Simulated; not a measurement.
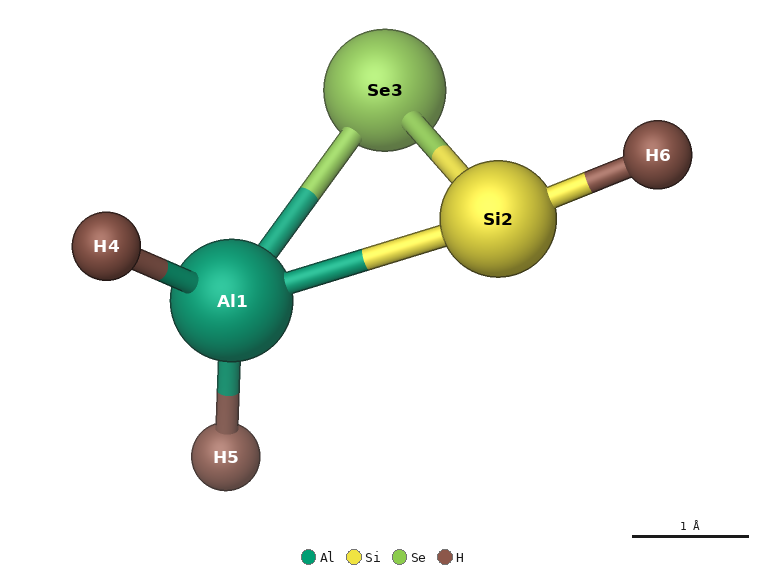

The atoms are numbered. Computed geometry: PBE0-D4/def2-TZVP optimisation. No frequency run is at hand to confirm it as a minimum.

Which atoms are bonded, and how long are the bonds?

```csv
bond,length (Å)
Al1–Si2,2.479
Al1–Se3,2.473
Al1–H4,1.581
Al1–H5,1.581
Si2–Se3,2.191
Si2–H6,1.501
```

Run time: the PBE0-D4/def2-TZVP relaxation behind this (6 atoms in its input) took 2.2 min of wall time on 2 threads of Arm Neoverse V1. The host was shared with other jobs. The program was a development build.
